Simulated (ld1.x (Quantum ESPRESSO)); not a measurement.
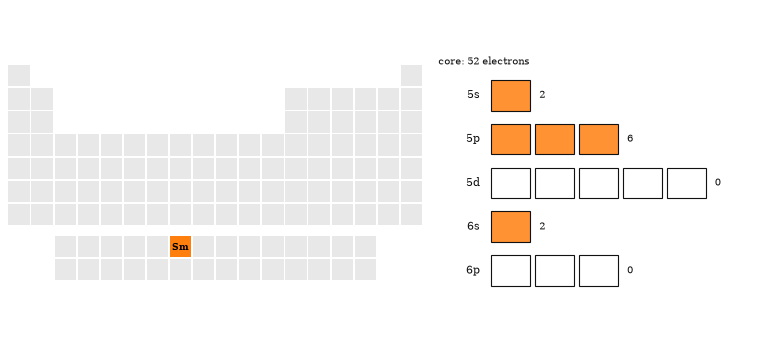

*Left, the place of samarium in the periodic table; right, the valence shells of the reference configuration: a box for each of the 2l + 1 orbitals, shaded by the share of the shell that is filled, with the electron count at the right.*

## Run report: Sm, pseudopotential generation

Samarium (Sm, Z = 62), core [Kr] 4d10 4f6, reference valence 5s2 5p6 5d0 6s2 6p0, valence charge 10. Computed at this level: ultrasoft potential, PBE, scalar-relativistic, made with ld1.x (Quantum ESPRESSO) 7.5.

### Results in brief

- outcome: generated; the Bessel test doesn't meet the 5s level; the pseudo-atom misses its reference levels by up to 1.46 eV (5s)
- reference test: the pseudo-atom misses its own reference levels by up to 1.46 eV
- configuration tests: test run stopped at test 2 of 7 (negative rho)
- lowest eigenvalue of the overlap operator S in a Bessel basis (separate test): 0.065 (p channel)
- largest excitation error among the tests solved: +540 meV (all-electron minus pseudo) for 5s2 5p6 5d0 6s1 6p0
- range over which the phases arctan(r u′/u) at the test radius agree within 0.05 rad (a looser test near the poles than one of phase shifts): s: not judged, since its reference level lies on a steep step; p: not judged, since its reference level lies on a steep step; d: not judged, since its reference level lies on a steep step; f: between about -0.1 and 0.5 Ry
- hardware: 1 CPU thread, shared host
- wall time: 1.8 s

### Remarks

An excitation error of 540 meV in its own tests makes this a poorly transferable potential. In the reference test the empty 5d level comes out at −0.161 Ry against −0.124 Ry all-electron. In the spherical-Bessel test 5s stands at −4.089 Ry at the top cutoff of 400 Ry against −3.180 Ry all-electron and −3.287 Ry from the radial solver of ld1.x; 5p stands at −2.269 Ry at the top cutoff of 400 Ry against −1.707 Ry all-electron and −1.806 Ry from the radial solver of ld1.x; 6s stands at −0.257 Ry at the top cutoff of 400 Ry against −0.263 Ry all-electron and −0.241 Ry from the radial solver of ld1.x. The test also has a d level at −8.9 Ry, far below the valence levels of the same l, which points to ghost states. No cutoff can be given, and the search for ghost states has no verdict. The open f shell is frozen into the core, so the potential fits one valence alone and carries no f magnetism.

### Input
```
 &input
   title='Sm', zed=62., rel=1, dft='PBE', iswitch=3,
   config='[Xe] 4f6 5d0 5f-2 6s2 6p0',
   nld=4, rlderiv=3.85, eminld=-5.0, emaxld=5.0, deld=0.02
 /
 &inputp
   pseudotype=3, tm=.true., lloc=-1, rcloc=2.30,
   nlcc=.true., rcore=1.65,
   file_pseudopw='Sm.UPF', file_wfcaegen='ae.wfc', file_wfcncgen='nc.wfc', file_beta='beta', file_chi='chi', file_wfcusgen='us.wfc'
 /
8
5S  1  0   2.00   0.00  1.80  2.20  0.0
6S  2  0   2.00   0.00  1.80  2.20  0.0
5P  2  1   6.00   0.00  2.20  2.50  0.0
6P  3  1   0.00   0.00  2.20  2.50  0.0
5D  3  2   0.00   0.00  3.05  3.55  0.0
5D  3  2   0.00   3.50  3.05  3.55  0.0
5F  4  3  -2.00   0.05  2.40  2.70  0.0
5F  4  3  -2.00   0.50  2.40  2.70  0.0
 &test
   configts(1)='5s2 5p6 5d0 6s2 6p0'
 /
```

### Input of the test run
```
 &input
   title='Sm', zed=62., rel=1, dft='PBE', iswitch=2,
   config='[Xe] 4f6 5d0 5f-2 6s2 6p0'
 /
 &test
   file_pseudo='Sm.UPF', nconf=8,
   configts(1)='5s2 5p6 5d0 6s2 6p0',
   configts(2)='5s2 5p6 5d0 6s1 6p0',
   configts(3)='5s2 5p6 5d0 6s0 6p0',
   configts(4)='5s2 5p6 5d0 6s1.5 6p0',
   configts(5)='5s2 5p6 5d1 6s1 6p0',
   configts(6)='5s1 5p6 5d0 6s2 6p0',
   configts(7)='5s2 5p5 5d0 6s2 6p0',
   configts(8)='5s2 5p6 5d1 6s0 6p0'
 /
```

Launched with:
```bash
ld1.x < Sm.in > Sm.out
```

### Output
```
     Program LD1 v.7.5
     --------------------------- All-electron run ----------------------------

     Sm
     scalar relativistic calculation

     atomic number is 62.00
     dft =PBE   lsd =0 sic =0 latt =0  beta=0.20 tr2=1.0E-14
     Exchange-correlation= PBE
                           (   1   4   3   4   0   0   0)
     mesh =1259 r(mesh) =  99.27220 a.u. xmin = -7.00 dx = 0.01250
     1 Ry =  13.60569312 eV, c = 137.03599908

     n l     nl                  e(Ry)          e(Ha)          e(eV)
     1 0     1S 1( 2.00)     -3430.9348     -1715.4674    -46680.2466
     2 0     2S 1( 2.00)      -560.6449      -280.3224     -7627.9623
     2 1     2P 1( 6.00)      -500.0836      -250.0418     -6803.9843
     3 0     3S 1( 2.00)      -122.8350       -61.4175     -1671.2552
     3 1     3P 1( 6.00)      -103.9062       -51.9531     -1413.7157
     4 0     4S 1( 2.00)       -24.4078       -12.2039      -332.0844
     4 1     4P 1( 6.00)       -18.1886        -9.0943      -247.4685
     3 2     3D 1(10.00)       -78.2939       -39.1469     -1065.2424
     5 0     5S 1( 2.00)        -3.1802        -1.5901       -43.2685
     5 1     5P 1( 6.00)        -1.7074        -0.8537       -23.2302
     4 2     4D 1(10.00)        -9.4665        -4.7333      -128.7985
     4 3     4F 1( 6.00)        -0.1815        -0.0908        -2.4700
     5 2     5D 1( 0.00)        -0.1236        -0.0618        -1.6818
     6 0     6S 1( 2.00)        -0.2633        -0.1316        -3.5822
     6 1     6P 1( 0.00)        -0.0888        -0.0444        -1.2080

     final scf error:  7.8E-15 reached in  28 iterations

     Etot =  -20854.432852 Ry,  -10427.216426 Ha, -283739.013644 eV

     Ekin =   22293.799343 Ry,   11146.899671 Ha,  303322.592400 eV
     Encl =  -50769.955657 Ry,  -25384.977828 Ha, -690760.436536 eV
     Eh   =    8092.225354 Ry,    4046.112677 Ha,  110100.334842 eV
     Exc  =    -470.501892 Ry,    -235.250946 Ha,   -6401.504350 eV

     normalization and overlap integrals

     s(1S/1S) =  1.000000  <r> =   0.0227  <r2> =    0.0007  r(max) =   0.0144
     s(2S/2S) =  1.000000  <r> =   0.0970  <r2> =    0.0111  r(max) =   0.0819
     s(2P/2P) =  1.000000  <r> =   0.0855  <r2> =    0.0089  r(max) =   0.0662
     s(3S/3S) =  1.000000  <r> =   0.2549  <r2> =    0.0742  r(max) =   0.2341
     s(3P/3P) =  1.000000  <r> =   0.2533  <r2> =    0.0743  r(max) =   0.2283
     s(4S/4S) =  1.000000  <r> =   0.5791  <r2> =    0.3785  r(max) =   0.5408
     s(4P/4P) =  1.000000  <r> =   0.6132  <r2> =    0.4276  r(max) =   0.5615
     s(3D/3D) =  1.000000  <r> =   0.2310  <r2> =    0.0627  r(max) =   0.1869
     s(5S/5S) =  1.000000  <r> =   1.4099  <r2> =    2.2375  r(max) =   1.2654
     s(5P/5P) =  1.000000  <r> =   1.6611  <r2> =    3.1415  r(max) =   1.4339
     s(4D/4D) =  1.000000  <r> =   0.6707  <r2> =    0.5221  r(max) =   0.5903
     s(4F/4F) =  1.000000  <r> =   1.0194  <r2> =    1.4728  r(max) =   0.6129
     s(5D/5D) =  1.000000  <r> =   3.3473  <r2> =   14.1568  r(max) =   2.1660
     s(6S/6S) =  1.000000  <r> =   4.3206  <r2> =   21.2266  r(max) =   3.6615
     s(6P/6P) =  1.000000  <r> =   6.0658  <r2> =   42.3694  r(max) =   4.9425

     ------------------------ End of All-electron run ------------------------

     --------------------- Generating US pseudopotential ---------------------

      Generating local potential from pseudized AE potential:
      Matching radius rcloc =   2.3000

      Local pseudo, rcloc= 2.277 Estimated cut-off energy=     4.84 Ry

      Computing core charge for nlcc:

       r > 1.67 : true rho core
       r < 1.67 : rho core = a sin(br)/r    a=   1.69  b=   1.58

      Integrated core pseudo-charge :   2.67

      Wfc   5S  rcut= 1.818  Using Troullier-Martins method
      Wfc-us  5S rcutus= 2.221  Estimated cut-off energy=    11.13 Ry

      Wfc   6S  rcut= 1.818  Using Troullier-Martins method
      Wfc-us  6S rcutus= 2.221  Estimated cut-off energy=    22.26 Ry

      Wfc   5P  rcut= 2.221  Using Troullier-Martins method
      Wfc-us  5P rcutus= 2.516  Estimated cut-off energy=    13.37 Ry

      Wfc   6P  rcut= 2.221  Using Troullier-Martins method
      Wfc-us  6P rcutus= 2.516  Estimated cut-off energy=    24.34 Ry

      Wfc   5D  rcut= 3.074  Using Troullier-Martins method
      Wfc-us  5D rcutus= 3.571  Estimated cut-off energy=     8.96 Ry

      Wfc   5D  rcut= 3.074  Using Troullier-Martins method
      Wfc-us  5D rcutus= 3.571  Estimated cut-off energy=    12.44 Ry

      Wfc   5F  rcut= 2.394  Using Troullier-Martins method
      Wfc-us  5F rcutus= 2.712  Estimated cut-off energy=    36.88 Ry

      Wfc   5F  rcut= 2.394  Using Troullier-Martins method
      Wfc-us  5F rcutus= 2.712  Estimated cut-off energy=    19.00 Ry

     ------------------- End of pseudopotential generation -------------------

     --------------------------- All-electron run ----------------------------

     Sm
     scalar relativistic calculation

     atomic number is 62.00
     dft =PBE   lsd =0 sic =0 latt =0  beta=0.20 tr2=1.0E-14
     Exchange-correlation= PBE
                           (   1   4   3   4   0   0   0)
     mesh =1259 r(mesh) =  99.27220 a.u. xmin = -7.00 dx = 0.01250
     1 Ry =  13.60569312 eV, c = 137.03599908

     n l     nl                  e(Ry)          e(Ha)          e(eV)
     1 0     1S 1( 2.00)     -3430.9348     -1715.4674    -46680.2466
     2 0     2S 1( 2.00)      -560.6449      -280.3224     -7627.9623
     2 1     2P 1( 6.00)      -500.0836      -250.0418     -6803.9843
     3 0     3S 1( 2.00)      -122.8350       -61.4175     -1671.2552
     3 1     3P 1( 6.00)      -103.9062       -51.9531     -1413.7157
     4 0     4S 1( 2.00)       -24.4078       -12.2039      -332.0844
     4 1     4P 1( 6.00)       -18.1886        -9.0943      -247.4685
     3 2     3D 1(10.00)       -78.2939       -39.1469     -1065.2424
     5 0     5S 1( 2.00)        -3.1802        -1.5901       -43.2685
     5 1     5P 1( 6.00)        -1.7074        -0.8537       -23.2302
     4 2     4D 1(10.00)        -9.4665        -4.7333      -128.7985
     4 3     4F 1( 6.00)        -0.1815        -0.0908        -2.4700
     5 2     5D 1( 0.00)        -0.1236        -0.0618        -1.6818
     6 0     6S 1( 2.00)        -0.2633        -0.1316        -3.5822
     6 1     6P 1( 0.00)        -0.0888        -0.0444        -1.2080

     final scf error:  7.8E-15 reached in  28 iterations

     Etot =  -20854.432852 Ry,  -10427.216426 Ha, -283739.013644 eV

     Ekin =   22293.799343 Ry,   11146.899671 Ha,  303322.592400 eV
     Encl =  -50769.955657 Ry,  -25384.977828 Ha, -690760.436536 eV
     Eh   =    8092.225354 Ry,    4046.112677 Ha,  110100.334842 eV
     Exc  =    -470.501892 Ry,    -235.250946 Ha,   -6401.504350 eV

     normalization and overlap integrals

     s(1S/1S) =  1.000000  <r> =   0.0227  <r2> =    0.0007  r(max) =   0.0144
     s(2S/2S) =  1.000000  <r> =   0.0970  <r2> =    0.0111  r(max) =   0.0819
     s(2P/2P) =  1.000000  <r> =   0.0855  <r2> =    0.0089  r(max) =   0.0662
     s(3S/3S) =  1.000000  <r> =   0.2549  <r2> =    0.0742  r(max) =   0.2341
     s(3P/3P) =  1.000000  <r> =   0.2533  <r2> =    0.0743  r(max) =   0.2283
     s(4S/4S) =  1.000000  <r> =   0.5791  <r2> =    0.3785  r(max) =   0.5408
     s(4P/4P) =  1.000000  <r> =   0.6132  <r2> =    0.4276  r(max) =   0.5615
     s(3D/3D) =  1.000000  <r> =   0.2310  <r2> =    0.0627  r(max) =   0.1869
     s(5S/5S) =  1.000000  <r> =   1.4099  <r2> =    2.2375  r(max) =   1.2654
     s(5P/5P) =  1.000000  <r> =   1.6611  <r2> =    3.1415  r(max) =   1.4339
     s(4D/4D) =  1.000000  <r> =   0.6707  <r2> =    0.5221  r(max) =   0.5903
     s(4F/4F) =  1.000000  <r> =   1.0194  <r2> =    1.4728  r(max) =   0.6129
     s(5D/5D) =  1.000000  <r> =   3.3473  <r2> =   14.1568  r(max) =   2.1660
     s(6S/6S) =  1.000000  <r> =   4.3206  <r2> =   21.2266  r(max) =   3.6615
     s(6P/6P) =  1.000000  <r> =   6.0658  <r2> =   42.3694  r(max) =   4.9425

     ------------------------ End of All-electron run ------------------------

     Computing logarithmic derivative in   3.87341
     Computing logarithmic derivative in   3.87341
     Computing the partial wave expansion
     R is outside the sphere for l=    0 j= 0.00
     R is outside the sphere for l=    0 j= 0.00
     R is outside the sphere for l=    1 j= 0.00
     R is outside the sphere for l=    1 j= 0.00
     R is outside the sphere for l=    2 j= 0.00
     R is outside the sphere for l=    2 j= 0.00
     R is outside the sphere for l=    3 j= 0.00
     R is outside the sphere for l=    3 j= 0.00

     ---------------------- Testing the pseudopotential ----------------------

     Sm
     scalar relativistic calculation

     atomic number is 62.00   valence charge is 10.00
     dft =PBE   lsd =0 sic =0 latt =0  beta=0.20 tr2=1.0E-14
     mesh =1259 r(mesh) =  99.27220 xmin = -7.00 dx = 0.01250

     n l     nl             e AE (Ry)        e PS (Ry)    De AE-PS (Ry)
     1 0     5S   1( 2.00)       -3.18018       -3.28748        0.10730  !
     2 1     5P   1( 6.00)       -1.70739       -1.80650        0.09911  !
     3 2     5D   1( 0.00)       -0.12361       -0.16070        0.03708  !
     2 0     6S   1( 2.00)       -0.26329       -0.24061       -0.02268  !
     3 1     6P   1( 0.00)       -0.08879       -0.09468        0.00590  !

     eps = 4.9E-15  iter = 26

     Etot =  -20854.432852 Ry,  -10427.216426 Ha, -283739.013644 eV
     Etotps =   -62.734603 Ry,     -31.367302 Ha,    -853.547762 eV

     Ekin =      17.640024 Ry,       8.820012 Ha,     240.004753 eV
     Encl =    -114.121002 Ry,     -57.060501 Ha,   -1552.695330 eV
     Ehrt =      44.590073 Ry,      22.295037 Ha,     606.678854 eV
     Ecxc =     -11.435708 Ry,      -5.717854 Ha,    -155.590735 eV
     (Ecc =      -1.920258 Ry,      -0.960129 Ha,     -26.126441 eV)
     Epseu=       0.592009 Ry,       0.296005 Ha,       8.054696 eV

     ---------------------- End of pseudopotential test ----------------------
```

### Output of the test run (extracts)
```
     ---------------------- Testing the pseudopotential ----------------------

     Sm
     scalar relativistic calculation

     atomic number is 62.00   valence charge is 10.00
     dft =PBE   lsd =0 sic =0 latt =0  beta=0.20 tr2=1.0E-14
     mesh =1259 r(mesh) =  99.27220 xmin = -7.00 dx = 0.01250

     n l     nl             e AE (Ry)        e PS (Ry)    De AE-PS (Ry)
     1 0     5S   1( 2.00)       -3.18018       -3.28748        0.10730  !
     2 1     5P   1( 6.00)       -1.70739       -1.80650        0.09911  !
     3 2     5D   1( 0.00)       -0.12361       -0.16070        0.03708  !
     2 0     6S   1( 2.00)       -0.26329       -0.24061       -0.02268  !
     3 1     6P   1( 0.00)       -0.08879       -0.09468        0.00590  !

     eps = 4.9E-15  iter = 26

     Etot =  -20854.432852 Ry,  -10427.216426 Ha, -283739.013644 eV
     Etotps =   -62.734603 Ry,     -31.367302 Ha,    -853.547762 eV

     Ekin =      17.640024 Ry,       8.820012 Ha,     240.004753 eV
     Encl =    -114.121002 Ry,     -57.060501 Ha,   -1552.695330 eV
     Ehrt =      44.590073 Ry,      22.295037 Ha,     606.678854 eV
     Ecxc =     -11.435708 Ry,      -5.717854 Ha,    -155.590735 eV
     (Ecc =      -1.920258 Ry,      -0.960129 Ha,     -26.126441 eV)
     Epseu=       0.592009 Ry,       0.296005 Ha,       8.054696 eV

     ---------------------- End of pseudopotential test ----------------------

     ---------------------- Testing the pseudopotential ----------------------

     Sm
     scalar relativistic calculation

     atomic number is 62.00   valence charge is 10.00
     dft =PBE   lsd =0 sic =0 latt =0  beta=0.20 tr2=1.0E-14
     mesh =1259 r(mesh) =  99.27220 xmin = -7.00 dx = 0.01250

     n l     nl             e AE (Ry)        e PS (Ry)    De AE-PS (Ry)
     1 0     5S   1( 2.00)       -3.63292       -3.71231        0.07939  !
     2 1     5P   1( 6.00)       -2.15899       -2.22835        0.06936  !
     3 2     5D   1( 0.00)       -0.52929       -0.57184        0.04255  !
     2 0     6S   1( 1.00)       -0.61881       -0.55920       -0.05961  !
     3 1     6P   1( 0.00)       -0.39011       -0.37093       -0.01918  !

     eps = 4.5E-15  iter = 22

     Etot =  -20853.995804 Ry,  -10426.997902 Ha, -283733.067302 eV
     Etotps =   -62.337279 Ry,     -31.168639 Ha,    -848.141886 eV
     dEtot_ae =       0.437048 Ry
     dEtot_ps =       0.397325 Ry,   Delta E=       0.039723 Ry

     Ekin =      17.160699 Ry,       8.580349 Ha,     233.483199 eV
     Encl =    -109.834844 Ry,     -54.917422 Ha,   -1494.379180 eV
     Ehrt =      40.656019 Ry,      20.328010 Ha,     553.153324 eV
     Ecxc =     -11.157748 Ry,      -5.578874 Ha,    -151.808894 eV
     (Ecc =      -1.920258 Ry,      -0.960129 Ha,     -26.126441 eV)
     Epseu=       0.838595 Ry,       0.419297 Ha,      11.409665 eV

     ---------------------- End of pseudopotential test ----------------------
```

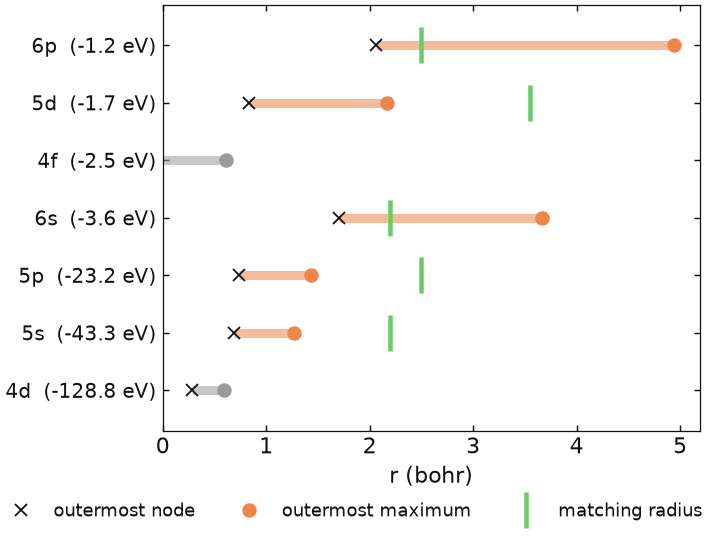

*Outer shells of the all-electron reference atom: each bar runs from the outermost node (or the nucleus) to the outermost maximum of u(r); the tick is the radius chosen for the pseudo-wave. Shells without a tick have no pseudo-wave of their own. Levels, nodes and maxima are from ld1.x, scalar-relativistic.*

- Radii against the shells: 5s: 2.20 bohr, outside the maximum; 5p: 2.50 bohr, outside the maximum; 6s: 2.20 bohr, between node and maximum; 5d: 3.55 bohr, outside the maximum; 6p: 2.50 bohr, between node and maximum. In the spherical-Bessel test 5s stands at −4.089 Ry at the top cutoff of 400 Ry against −3.180 Ry all-electron and −3.287 Ry from the radial solver of ld1.x; 5p stands at −2.269 Ry at the top cutoff of 400 Ry against −1.707 Ry all-electron and −1.806 Ry from the radial solver of ld1.x; 6s stands at −0.257 Ry at the top cutoff of 400 Ry against −0.263 Ry all-electron and −0.241 Ry from the radial solver of ld1.x. The test also has a d level at −8.9 Ry, far below the valence levels of the same l, which points to ghost states. No cutoff can be given, and the search for ghost states has no verdict.

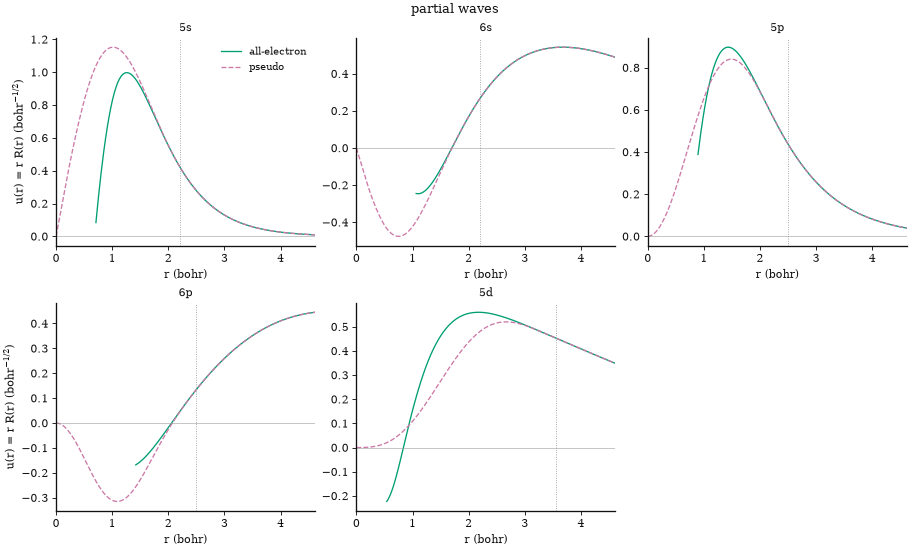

*All-electron valence functions (solid) with their pseudo partners (dashed). Dotted lines mark the matching radii. The innermost oscillations of some all-electron curves aren't drawn.*

Pseudo-waves: 5s has no node; 6s has a node at about 1.7 bohr; 5p has no node; 6p has a node at about 2.1 bohr; 5d has no node. A node in 6s and 6p is allowed, since a lower shell of the same l is also in the valence.
